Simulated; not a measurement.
CBrF3

Input

```
crystal:
  periodic: [false, false, false]
  atoms:
    - symbol: C
      position_ang: [-1.755352, -1.186451, 0.547102]
    - symbol: Br
      position_ang: [-3.273769, -0.248062, -0.188930]
    - symbol: F
      position_ang: [-1.233483, -0.491690, 1.537806]
    - symbol: F
      position_ang: [-2.131307, -2.364641, 1.002138]
    - symbol: F
      position_ang: [-0.838599, -1.359754, -0.383523]
basis:
  gaussian: {orbitals: def2-TZVPD}
hamiltonian: {xc: {name: PBE0}}
output: {forces: true, orbitals: {seedname: orbitals}}
```

Run with:

```sh
dft run input.yaml --threads 1 --pin off --max-ram 2610MiB --events-out events.jsonl --progress --plain --runs-dir runs
```

Geometry: PBE0-D3(BJ)/def2-SVP.

Method: isolated molecule in a Gaussian basis; Kohn-Sham density functional theory, functional PBE0.

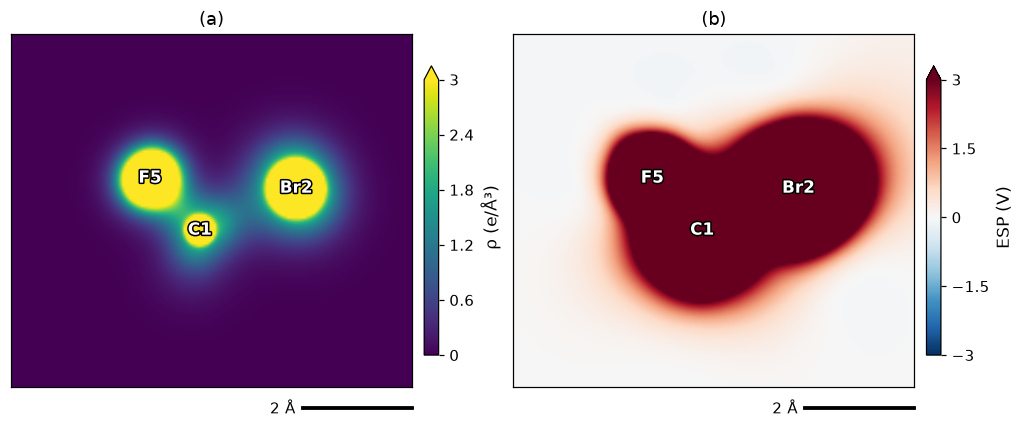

Figure 1. (a) total electron density; (b) molecular electrostatic potential on the plane of atoms Br2, C1 and F5.

Q: Read the bonding off the picture.

A:
- The section cuts through C, Br and F sites.
- C–F (1.32 Å): ρ is about 2.5 e/Å³ halfway.
- C–Br (1.93 Å): ρ at the midpoint is about 1.1 e/Å³.
- The potential has no marked negative region in this plane.

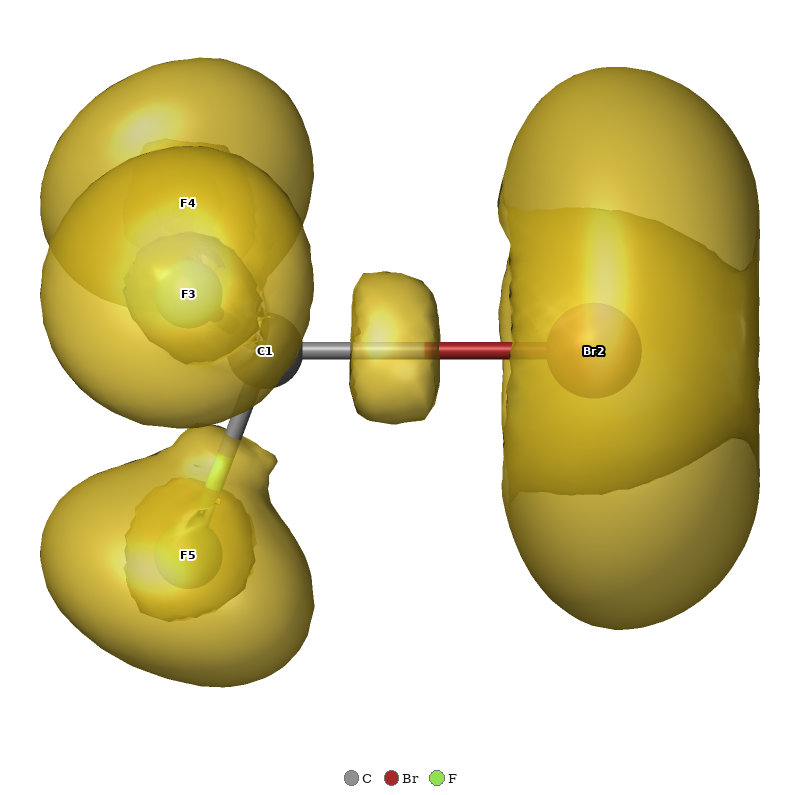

Figure 2. Isosurface of the electron localisation function at 0.75 (yellow), seen from one side. Only the valence region is drawn (cores and ρ < 0.01 e/Å³ removed).

Q: What do the ELF domains correspond to?

A: At this value the surface marks out one region between bonded Br–C atoms (shared pairs), three regions on F in which the atom's valence shell and bonds are merged and one ring or bowl of non-bonding electrons around Br. Along the contacts the grid gives the following. C–F (1.32 Å): the ELF peaks at about 0.85 between the atoms, as expected for a polar covalent bond. C–Br (1.93 Å): the ELF peaks at about 0.95 between the atoms; a covalent bond.

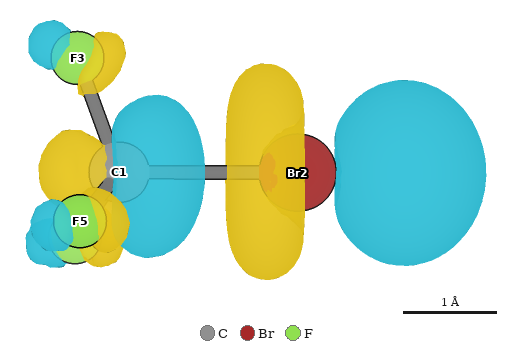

Figure 3. One frontier orbital at ±0.15 Å⁻³ᐟ² (yellow and cyan are the two phases), seen across its widest extent.

Q: Which orbital is it: HOMO or LUMO?

A: The LUMO, at −1.04 eV. By Hirshfeld shares it lies mainly on Br2 (about 60 %) and C1 (about 25 %).

Timing: the run behind this (5 atoms in its input) took 33 s (wall time) on one thread of AMD EPYC (Zen 3). The host was shared, so the time is rough. The program was a development build.
